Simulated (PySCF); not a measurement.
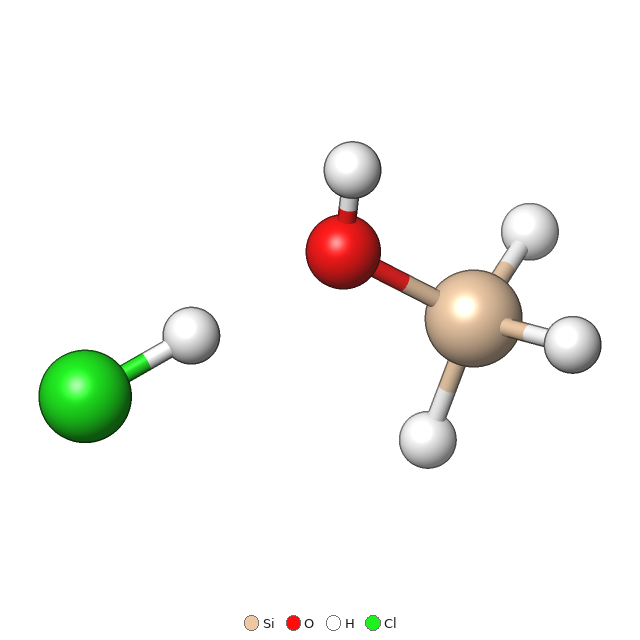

Ball-and-stick drawing of a structure.

Computed geometry: PBE0-D4/def2-TZVP optimisation. No frequency run is at hand to confirm it as a minimum.

Identify the structure.

It has 8 atoms: 1 chlorine, 5 hydrogen, 1 oxygen and 1 silicon (ClH5OSi). Judged by distances it falls into 2 fragments: H4OSi, HCl. This geometry has C1 symmetry. Coordination: 1 Si tetrahedral; 1 O bent.

Timing: the PBE0-D4/def2-TZVP run behind this (8 atoms in its input) took 2.3 min (wall time) on 4 threads of AMD EPYC 9R45. The host was shared with other jobs.
